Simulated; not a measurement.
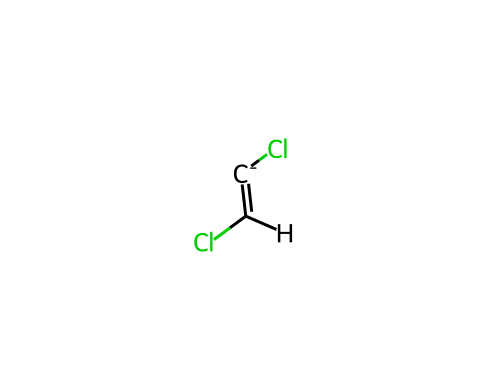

The drawing above gives the connectivity. Charge −1, singlet. The geometry was computed by an optimisation with PBE0-D4/def2-TZVPD. No frequency run is at hand to confirm it as a minimum.

Describe the 3D structure.

It has 5 atoms: 2 carbon, 1 hydrogen and 2 chlorine (C2HCl2(-)). SMILES: `Cl/[C-]=C/Cl`. Among its groups: C–Cl bond. All atoms lie on one plane. Coordination: 1 C bent; 1 C trigonal planar.

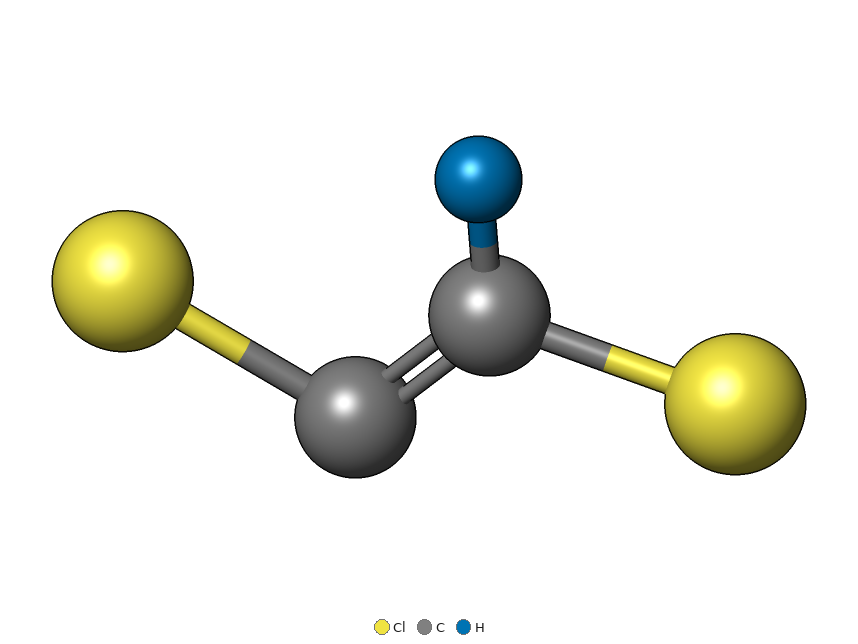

Timing: the PBE0-D4/def2-TZVPD relaxation behind this (5 atoms in its input) took 26 s of wall time on 2 threads of Arm Neoverse V2. The host was shared with other jobs. The program was a development build.
